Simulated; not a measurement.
**Molecular dynamics of GeHBrCl4 (part 1 of 3)**

- system: GeHBrCl4
- method: RHF/def2-SVP

It belongs to a series of runs on one base structure; here: dynamics from the highest image of the converged band. Figures and captions count atoms from 1; the log counts them from 0 in places.

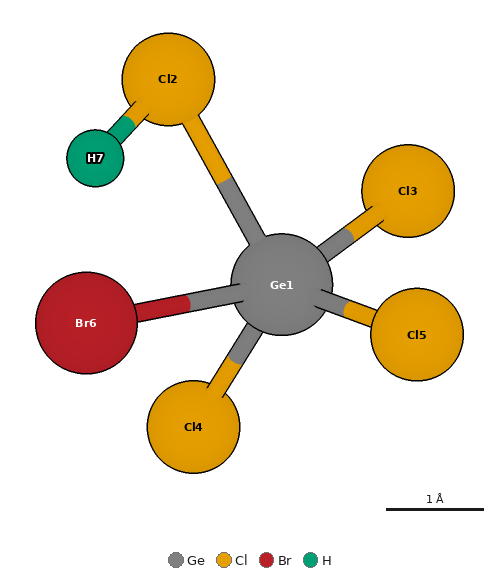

*The input geometry (ball-and-stick view, seen at a tilt; atoms are numbered from 1 in the order of the input). Sticks mark near contacts.*

The input:
```yaml
crystal:
  periodic: [false, false, false]
  atoms:
    - { symbol: Ge, position_ang: [-0.272618, 0.000342, -0.07649] }
    - { symbol: Cl, position_ang: [0.048493, -0.001701, 2.335523] }
    - { symbol: Cl, position_ang: [1.880404, 0.001049, -0.296576] }
    - { symbol: Cl, position_ang: [-0.757368, 1.857317, -0.988121] }
    - { symbol: Cl, position_ang: [-0.756973, -1.857729, -0.98591] }
    - { symbol: Br, position_ang: [-2.769001, 0.001473, 1.077071] }
    - { symbol: H, position_ang: [-1.388537, -0.00075, 2.273503] }
basis:
  gaussian: { orbitals: def2-SVP }
hamiltonian:
  xc: hf
md:
  timestep: 0.5
  n_steps: 200
  ensemble: nve
  temperature: 300.0
  initial_velocities: maxwell_boltzmann
  seed: 5935
```

Machine: 4 threads of Arm Neoverse V2, 24 GiB of memory available, shared host.

Launched with:
```bash
dft run input.yaml --threads 4 --pin off --max-ram 5120MiB --backend cpu --events-out ev --progress --plain --runs-dir out
```

Log:
```
Engine: dft, aarch64-unknown-linux-gnu
Functional definition: HF
  exchange = exact_x
  correlation = 0
1398 factors; integrals over basis functions are off by at most 4.0e-4 eV
mean field evaluation 1: about -176471.2403 eV, gradient 3.0e1 eV
mean field evaluation 2: about -176471.2934 eV, gradient 3.0e1 eV
mean field evaluation 4: about -176473.9161 eV, gradient 2.2e0 eV
mean field evaluation 8: about -176473.9378 eV, gradient 2.5e-4 eV
mean field -176473.93777686 eV, -6485.2975949682 hartree, gradient 2.8e-5 eV, S^2 0.000000; 0 other end points of the search recorded, 0 dependent functions left out
the calculation of the forces begins
reference -176473.93777686 eV, -6485.2975949682 hartree; 68, 68 occupied and 73, 73 virtual orbitals, 1398 factors
md step     0: t =     0.00 fs  T =   300.0 K  F+E_penalty+E_count = -176473.93777686 eV  E_kin = 0.193890 eV  conserved = -176473.74388686 eV  (35 SCF iters)
these checks for a lower state are left out or cut short: starts, cluster_reference, orbital_swaps, neighbouring_geometries, increment
1398 factors; integrals over basis functions are off by at most 4.0e-4 eV
mean field evaluation 16: about -176473.9383 eV, gradient 1.1e-3 eV
mean field -176473.93826727 eV, -6485.2976129907 hartree, gradient 1.9e-5 eV, S^2 0.000000; 0 other end points of the search recorded, 0 dependent functions left out
the calculation of the forces begins
reference -176473.93826727 eV, -6485.2976129907 hartree; 68, 68 occupied and 73, 73 virtual orbitals, 1398 factors
md step     1: t =     0.50 fs  T =   300.8 K  F+E_penalty+E_count = -176473.93826727 eV  E_kin = 0.194402 eV  conserved = -176473.74386549 eV  (36 SCF iters)
[... from here on the SCF iterations and repeated set-up lines of each step are left out, up to the last step ...]
md step     2: t =     1.00 fs  T =   303.2 K  F+E_penalty+E_count = -176473.93979123 eV  E_kin = 0.195947 eV  conserved = -176473.74384427 eV  (36 SCF iters)
md step     3: t =     1.50 fs  T =   307.6 K  F+E_penalty+E_count = -176473.94263264 eV  E_kin = 0.198814 eV  conserved = -176473.74381907 eV  (36 SCF iters)
md step     4: t =     2.00 fs  T =   314.6 K  F+E_penalty+E_count = -176473.94713480 eV  E_kin = 0.203346 eV  conserved = -176473.74378923 eV  (36 SCF iters)
md step     5: t =     2.50 fs  T =   324.9 K  F+E_penalty+E_count = -176473.95372490 eV  E_kin = 0.209972 eV  conserved = -176473.74375296 eV  (36 SCF iters)
md step     6: t =     3.00 fs  T =   339.2 K  F+E_penalty+E_count = -176473.96294369 eV  E_kin = 0.219235 eV  conserved = -176473.74370875 eV  (36 SCF iters)
md step     7: t =     3.50 fs  T =   358.7 K  F+E_penalty+E_count = -176473.97546898 eV  E_kin = 0.231812 eV  conserved = -176473.74365704 eV  (36 SCF iters)
md step     8: t =     4.00 fs  T =   384.5 K  F+E_penalty+E_count = -176473.99212118 eV  E_kin = 0.248520 eV  conserved = -176473.74360111 eV  (35 SCF iters)
md step     9: t =     4.50 fs  T =   418.2 K  F+E_penalty+E_count = -176474.01383118 eV  E_kin = 0.270283 eV  conserved = -176473.74354845 eV  (36 SCF iters)
md step    10: t =     5.00 fs  T =   461.1 K  F+E_penalty+E_count = -176474.04153752 eV  E_kin = 0.298022 eV  conserved = -176473.74351588 eV  (35 SCF iters)
md step    11: t =     5.50 fs  T =   514.3 K  F+E_penalty+E_count = -176474.07595537 eV  E_kin = 0.332421 eV  conserved = -176473.74353486 eV  (36 SCF iters)
md step    12: t =     6.00 fs  T =   577.9 K  F+E_penalty+E_count = -176474.11714699 eV  E_kin = 0.373493 eV  conserved = -176473.74365403 eV  (36 SCF iters)
md step    13: t =     6.50 fs  T =   649.7 K  F+E_penalty+E_count = -176474.16384727 eV  E_kin = 0.419908 eV  conserved = -176473.74393939 eV  (35 SCF iters)
md step    14: t =     7.00 fs  T =   724.3 K  F+E_penalty+E_count = -176474.21258140 eV  E_kin = 0.468128 eV  conserved = -176473.74445304 eV  (36 SCF iters)
md step    15: t =     7.50 fs  T =   791.7 K  F+E_penalty+E_count = -176474.25687622 eV  E_kin = 0.511670 eV  conserved = -176473.74520606 eV  (36 SCF iters)
md step    16: t =     8.00 fs  T =   837.4 K  F+E_penalty+E_count = -176474.28727996 eV  E_kin = 0.541202 eV  conserved = -176473.74607815 eV  (36 SCF iters)
md step    17: t =     8.50 fs  T =   845.7 K  F+E_penalty+E_count = -176474.29334133 eV  E_kin = 0.546601 eV  conserved = -176473.74674068 eV  (35 SCF iters)
md step    18: t =     9.00 fs  T =   807.4 K  F+E_penalty+E_count = -176474.26853797 eV  E_kin = 0.521849 eV  conserved = -176473.74668940 eV  (35 SCF iters)
md step    19: t =     9.50 fs  T =   730.1 K  F+E_penalty+E_count = -176474.21740314 eV  E_kin = 0.471872 eV  conserved = -176473.74553078 eV  (37 SCF iters)
md step    20: t =    10.00 fs  T =   645.2 K  F+E_penalty+E_count = -176474.16045741 eV  E_kin = 0.416961 eV  conserved = -176473.74349595 eV  (36 SCF iters)
md step    21: t =    10.50 fs  T =   600.5 K  F+E_penalty+E_count = -176474.12981726 eV  E_kin = 0.388130 eV  conserved = -176473.74168757 eV  (35 SCF iters)
md step    22: t =    11.00 fs  T =   636.5 K  F+E_penalty+E_count = -176474.15278821 eV  E_kin = 0.411375 eV  conserved = -176473.74141288 eV  (35 SCF iters)
md step    23: t =    11.50 fs  T =   758.7 K  F+E_penalty+E_count = -176474.23334269 eV  E_kin = 0.490373 eV  conserved = -176473.74296966 eV  (35 SCF iters)
md step    24: t =    12.00 fs  T =   932.6 K  F+E_penalty+E_count = -176474.34805570 eV  E_kin = 0.602716 eV  conserved = -176473.74533956 eV  (35 SCF iters)
md step    25: t =    12.50 fs  T =  1103.8 K  F+E_penalty+E_count = -176474.46059443 eV  E_kin = 0.713403 eV  conserved = -176473.74719140 eV  (35 SCF iters)
md step    26: t =    13.00 fs  T =  1227.4 K  F+E_penalty+E_count = -176474.54118256 eV  E_kin = 0.793291 eV  conserved = -176473.74789143 eV  (35 SCF iters)
md step    27: t =    13.50 fs  T =  1282.9 K  F+E_penalty+E_count = -176474.57673795 eV  E_kin = 0.829155 eV  conserved = -176473.74758329 eV  (35 SCF iters)
md step    28: t =    14.00 fs  T =  1273.4 K  F+E_penalty+E_count = -176474.56969458 eV  E_kin = 0.822968 eV  conserved = -176473.74672686 eV  (35 SCF iters)
md step    29: t =    14.50 fs  T =  1216.0 K  F+E_penalty+E_count = -176474.53160596 eV  E_kin = 0.785883 eV  conserved = -176473.74572325 eV  (35 SCF iters)
md step    30: t =    15.00 fs  T =  1133.0 K  F+E_penalty+E_count = -176474.47707808 eV  E_kin = 0.732276 eV  conserved = -176473.74480247 eV  (35 SCF iters)
md step    31: t =    15.50 fs  T =  1045.9 K  F+E_penalty+E_count = -176474.42003903 eV  E_kin = 0.675983 eV  conserved = -176473.74405586 eV  (35 SCF iters)
md step    32: t =    16.00 fs  T =   972.6 K  F+E_penalty+E_count = -176474.37208355 eV  E_kin = 0.628584 eV  conserved = -176473.74349953 eV  (35 SCF iters)
md step    33: t =    16.50 fs  T =   926.6 K  F+E_penalty+E_count = -176474.34201501 eV  E_kin = 0.598891 eV  conserved = -176473.74312413 eV  (35 SCF iters)
md step    34: t =    17.00 fs  T =   917.4 K  F+E_penalty+E_count = -176474.33586148 eV  E_kin = 0.592943 eV  conserved = -176473.74291819 eV  (36 SCF iters)
md step    35: t =    17.50 fs  T =   950.1 K  F+E_penalty+E_count = -176474.35696139 eV  E_kin = 0.614078 eV  conserved = -176473.74288302 eV  (35 SCF iters)
md step    36: t =    18.00 fs  T =  1025.6 K  F+E_penalty+E_count = -176474.40591173 eV  E_kin = 0.662877 eV  conserved = -176473.74303517 eV  (35 SCF iters)
md step    37: t =    18.50 fs  T =  1140.2 K  F+E_penalty+E_count = -176474.48032524 eV  E_kin = 0.736909 eV  conserved = -176473.74341588 eV  (35 SCF iters)
md step    38: t =    19.00 fs  T =  1284.7 K  F+E_penalty+E_count = -176474.57435123 eV  E_kin = 0.830309 eV  conserved = -176473.74404264 eV  (35 SCF iters)
md step    39: t =    19.50 fs  T =  1444.1 K  F+E_penalty+E_count = -176474.67825387 eV  E_kin = 0.933305 eV  conserved = -176473.74494851 eV  (35 SCF iters)
md step    40: t =    20.00 fs  T =  1596.9 K  F+E_penalty+E_count = -176474.77820149 eV  E_kin = 1.032106 eV  conserved = -176473.74609533 eV  (35 SCF iters)
md step    41: t =    20.50 fs  T =  1717.2 K  F+E_penalty+E_count = -176474.85713081 eV  E_kin = 1.109822 eV  conserved = -176473.74730861 eV  (35 SCF iters)
md step    42: t =    21.00 fs  T =  1778.6 K  F+E_penalty+E_count = -176474.89772232 eV  E_kin = 1.149526 eV  conserved = -176473.74819607 eV  (35 SCF iters)
md step    43: t =    21.50 fs  T =  1764.4 K  F+E_penalty+E_count = -176474.88851691 eV  E_kin = 1.140351 eV  conserved = -176473.74816551 eV  (34 SCF iters)
md step    44: t =    22.00 fs  T =  1680.1 K  F+E_penalty+E_count = -176474.83255086 eV  E_kin = 1.085826 eV  conserved = -176473.74672512 eV  (35 SCF iters)
md step    45: t =    22.50 fs  T =  1562.3 K  F+E_penalty+E_count = -176474.75380528 eV  E_kin = 1.009716 eV  conserved = -176473.74408956 eV  (35 SCF iters)
md step    46: t =    23.00 fs  T =  1471.8 K  F+E_penalty+E_count = -176474.69283769 eV  E_kin = 0.951253 eV  conserved = -176473.74158429 eV  (35 SCF iters)
md step    47: t =    23.50 fs  T =  1463.8 K  F+E_penalty+E_count = -176474.68696087 eV  E_kin = 0.946050 eV  conserved = -176473.74091063 eV  (35 SCF iters)
md step    48: t =    24.00 fs  T =  1552.7 K  F+E_penalty+E_count = -176474.74608508 eV  E_kin = 1.003528 eV  conserved = -176473.74255697 eV  (35 SCF iters)
md step    49: t =    24.50 fs  T =  1702.9 K  F+E_penalty+E_count = -176474.84588147 eV  E_kin = 1.100599 eV  conserved = -176473.74528250 eV  (35 SCF iters)
md step    50: t =    25.00 fs  T =  1853.2 K  F+E_penalty+E_count = -176474.94512239 eV  E_kin = 1.197720 eV  conserved = -176473.74740197 eV  (34 SCF iters)
md step    51: t =    25.50 fs  T =  1952.5 K  F+E_penalty+E_count = -176475.01005773 eV  E_kin = 1.261927 eV  conserved = -176473.74813062 eV  (35 SCF iters)
md step    52: t =    26.00 fs  T =  1979.4 K  F+E_penalty+E_count = -176475.02694489 eV  E_kin = 1.279271 eV  conserved = -176473.74767343 eV  (34 SCF iters)
md step    53: t =    26.50 fs  T =  1939.6 K  F+E_penalty+E_count = -176475.00020618 eV  E_kin = 1.253587 eV  conserved = -176473.74661909 eV  (35 SCF iters)
md step    54: t =    27.00 fs  T =  1854.8 K  F+E_penalty+E_count = -176474.94424133 eV  E_kin = 1.198780 eV  conserved = -176473.74546168 eV  (34 SCF iters)
md step    55: t =    27.50 fs  T =  1750.7 K  F+E_penalty+E_count = -176474.87596591 eV  E_kin = 1.131498 eV  conserved = -176473.74446778 eV  (34 SCF iters)
md step    56: t =    28.00 fs  T =  1650.5 K  F+E_penalty+E_count = -176474.81046616 eV  E_kin = 1.066740 eV  conserved = -176473.74372658 eV  (34 SCF iters)
md step    57: t =    28.50 fs  T =  1572.1 K  F+E_penalty+E_count = -176474.75930909 eV  E_kin = 1.016075 eV  conserved = -176473.74323418 eV  (32 SCF iters)
md step    58: t =    29.00 fs  T =  1527.7 K  F+E_penalty+E_count = -176474.73034038 eV  E_kin = 0.987381 eV  conserved = -176473.74295892 eV  (32 SCF iters)
md step    59: t =    29.50 fs  T =  1524.3 K  F+E_penalty+E_count = -176474.72802809 eV  E_kin = 0.985159 eV  conserved = -176473.74286935 eV  (33 SCF iters)
md step    60: t =    30.00 fs  T =  1564.1 K  F+E_penalty+E_count = -176474.75383920 eV  E_kin = 1.010885 eV  conserved = -176473.74295464 eV  (33 SCF iters)
md step    61: t =    30.50 fs  T =  1645.0 K  F+E_penalty+E_count = -176474.80638342 eV  E_kin = 1.063157 eV  conserved = -176473.74322616 eV  (32 SCF iters)
md step    62: t =    31.00 fs  T =  1760.1 K  F+E_penalty+E_count = -176474.88126289 eV  E_kin = 1.137546 eV  conserved = -176473.74371648 eV  (29 SCF iters)
md step    63: t =    31.50 fs  T =  1897.3 K  F+E_penalty+E_count = -176474.97067004 eV  E_kin = 1.226206 eV  conserved = -176473.74446418 eV  (32 SCF iters)
md step    64: t =    32.00 fs  T =  2038.5 K  F+E_penalty+E_count = -176475.06294856 eV  E_kin = 1.317476 eV  conserved = -176473.74547282 eV  (32 SCF iters)
md step    65: t =    32.50 fs  T =  2160.0 K  F+E_penalty+E_count = -176475.14268524 eV  E_kin = 1.395989 eV  conserved = -176473.74669615 eV  (32 SCF iters)
md step    66: t =    33.00 fs  T =  2234.6 K  F+E_penalty+E_count = -176475.19209375 eV  E_kin = 1.444219 eV  conserved = -176473.74787444 eV  (32 SCF iters)
md step    67: t =    33.50 fs  T =  2238.5 K  F+E_penalty+E_count = -176475.19522126 eV  E_kin = 1.446711 eV  conserved = -176473.74851066 eV  (32 SCF iters)
md step    68: t =    34.00 fs  T =  2162.5 K  F+E_penalty+E_count = -176475.14559008 eV  E_kin = 1.397637 eV  conserved = -176473.74795269 eV  (29 SCF iters)
md step    69: t =    34.50 fs  T =  2026.3 K  F+E_penalty+E_count = -176475.05544698 eV  E_kin = 1.309591 eV  conserved = -176473.74585604 eV  (29 SCF iters)
md step    70: t =    35.00 fs  T =  1882.5 K  F+E_penalty+E_count = -176474.95955048 eV  E_kin = 1.216668 eV  conserved = -176473.74288294 eV  (30 SCF iters)
md step    71: t =    35.50 fs  T =  1799.8 K  F+E_penalty+E_count = -176474.90399049 eV  E_kin = 1.163192 eV  conserved = -176473.74079897 eV  (29 SCF iters)
md step    72: t =    36.00 fs  T =  1824.3 K  F+E_penalty+E_count = -176474.92020510 eV  E_kin = 1.179045 eV  conserved = -176473.74116029 eV  (29 SCF iters)
md step    73: t =    36.50 fs  T =  1948.8 K  F+E_penalty+E_count = -176475.00315503 eV  E_kin = 1.259513 eV  conserved = -176473.74364216 eV  (29 SCF iters)
md step    74: t =    37.00 fs  T =  2117.9 K  F+E_penalty+E_count = -176475.11527408 eV  E_kin = 1.368780 eV  conserved = -176473.74649443 eV  (29 SCF iters)
md step    75: t =    37.50 fs  T =  2264.5 K  F+E_penalty+E_count = -176475.21170983 eV  E_kin = 1.463532 eV  conserved = -176473.74817743 eV  (29 SCF iters)
md step    76: t =    38.00 fs  T =  2344.4 K  F+E_penalty+E_count = -176475.26351687 eV  E_kin = 1.515171 eV  conserved = -176473.74834599 eV  (29 SCF iters)
md step    77: t =    38.50 fs  T =  2346.8 K  F+E_penalty+E_count = -176475.26424981 eV  E_kin = 1.516753 eV  conserved = -176473.74749712 eV  (30 SCF iters)
md step    78: t =    39.00 fs  T =  2286.1 K  F+E_penalty+E_count = -176475.22379347 eV  E_kin = 1.477525 eV  conserved = -176473.74626874 eV  (30 SCF iters)
md step    79: t =    39.50 fs  T =  2187.9 K  F+E_penalty+E_count = -176475.15912326 eV  E_kin = 1.414037 eV  conserved = -176473.74508637 eV  (30 SCF iters)
md step    80: t =    40.00 fs  T =  2078.7 K  F+E_penalty+E_count = -176475.08758461 eV  E_kin = 1.343445 eV  conserved = -176473.74413992 eV  (30 SCF iters)
md step    81: t =    40.50 fs  T =  1980.7 K  F+E_penalty+E_count = -176475.02358157 eV  E_kin = 1.280112 eV  conserved = -176473.74346927 eV  (30 SCF iters)
md step    82: t =    41.00 fs  T =  1910.2 K  F+E_penalty+E_count = -176474.97760373 eV  E_kin = 1.234555 eV  conserved = -176473.74304899 eV  (29 SCF iters)
md step    83: t =    41.50 fs  T =  1877.6 K  F+E_penalty+E_count = -176474.95635976 eV  E_kin = 1.213517 eV  conserved = -176473.74284236 eV  (34 SCF iters)
md step    84: t =    42.00 fs  T =  1888.2 K  F+E_penalty+E_count = -176474.96319993 eV  E_kin = 1.220375 eV  conserved = -176473.74282465 eV  (33 SCF iters)
md step    85: t =    42.50 fs  T =  1942.5 K  F+E_penalty+E_count = -176474.99841876 eV  E_kin = 1.255425 eV  conserved = -176473.74299416 eV  (31 SCF iters)
md step    86: t =    43.00 fs  T =  2036.0 K  F+E_penalty+E_count = -176475.05927022 eV  E_kin = 1.315896 eV  conserved = -176473.74337466 eV  (31 SCF iters)
md step    87: t =    43.50 fs  T =  2159.5 K  F+E_penalty+E_count = -176475.13967914 eV  E_kin = 1.395676 eV  conserved = -176473.74400343 eV  (30 SCF iters)
md step    88: t =    44.00 fs  T =  2297.5 K  F+E_penalty+E_count = -176475.22979905 eV  E_kin = 1.484887 eV  conserved = -176473.74491184 eV  (30 SCF iters)
md step    89: t =    44.50 fs  T =  2428.8 K  F+E_penalty+E_count = -176475.31577803 eV  E_kin = 1.569702 eV  conserved = -176473.74607575 eV  (30 SCF iters)
md step    90: t =    45.00 fs  T =  2526.9 K  F+E_penalty+E_count = -176475.38049269 eV  E_kin = 1.633161 eV  conserved = -176473.74733192 eV  (29 SCF iters)
md step    91: t =    45.50 fs  T =  2565.6 K  F+E_penalty+E_count = -176475.40645942 eV  E_kin = 1.658174 eV  conserved = -176473.74828553 eV  (29 SCF iters)
md step    92: t =    46.00 fs  T =  2528.0 K  F+E_penalty+E_count = -176475.38212927 eV  E_kin = 1.633821 eV  conserved = -176473.74830810 eV  (29 SCF iters)
md step    93: t =    46.50 fs  T =  2420.4 K  F+E_penalty+E_count = -176475.31113965 eV  E_kin = 1.564303 eV  conserved = -176473.74683633 eV  (29 SCF iters)
md step    94: t =    47.00 fs  T =  2283.2 K  F+E_penalty+E_count = -176475.21965185 eV  E_kin = 1.475607 eV  conserved = -176473.74404510 eV  (29 SCF iters)
md step    95: t =    47.50 fs  T =  2182.9 K  F+E_penalty+E_count = -176475.15214666 eV  E_kin = 1.410803 eV  conserved = -176473.74134365 eV  (29 SCF iters)
md step    96: t =    48.00 fs  T =  2180.5 K  F+E_penalty+E_count = -176475.14987295 eV  E_kin = 1.409257 eV  conserved = -176473.74061617 eV  (29 SCF iters)
md step    97: t =    48.50 fs  T =  2292.0 K  F+E_penalty+E_count = -176475.22375589 eV  E_kin = 1.481323 eV  conserved = -176473.74243309 eV  (29 SCF iters)
md step    98: t =    49.00 fs  T =  2477.1 K  F+E_penalty+E_count = -176475.34637601 eV  E_kin = 1.600950 eV  conserved = -176473.74542557 eV  (29 SCF iters)
md step    99: t =    49.50 fs  T =  2666.9 K  F+E_penalty+E_count = -176475.47134754 eV  E_kin = 1.723620 eV  conserved = -176473.74772734 eV  (29 SCF iters)
md step   100: t =    50.00 fs  T =  2804.0 K  F+E_penalty+E_count = -176475.56070372 eV  E_kin = 1.812214 eV  conserved = -176473.74849001 eV  (29 SCF iters)
md step   101: t =    50.50 fs  T =  2863.7 K  F+E_penalty+E_count = -176475.59878133 eV  E_kin = 1.850815 eV  conserved = -176473.74796673 eV  (29 SCF iters)
md step   102: t =    51.00 fs  T =  2851.8 K  F+E_penalty+E_count = -176475.58993514 eV  E_kin = 1.843121 eV  conserved = -176473.74681445 eV  (29 SCF iters)
md step   103: t =    51.50 fs  T =  2790.9 K  F+E_penalty+E_count = -176475.54935592 eV  E_kin = 1.803786 eV  conserved = -176473.74557001 eV  (30 SCF iters)
md step   104: t =    52.00 fs  T =  2708.3 K  F+E_penalty+E_count = -176475.49488091 eV  E_kin = 1.750367 eV  conserved = -176473.74451432 eV  (30 SCF iters)
md step   105: t =    52.50 fs  T =  2628.2 K  F+E_penalty+E_count = -176475.44232645 eV  E_kin = 1.698591 eV  conserved = -176473.74373558 eV  (30 SCF iters)
```

Run time: the run behind this (7 atoms in its input) took 7.1 min (wall time) on 4 threads of Arm Neoverse V2. The machine was shared with other jobs. The program was a development build.
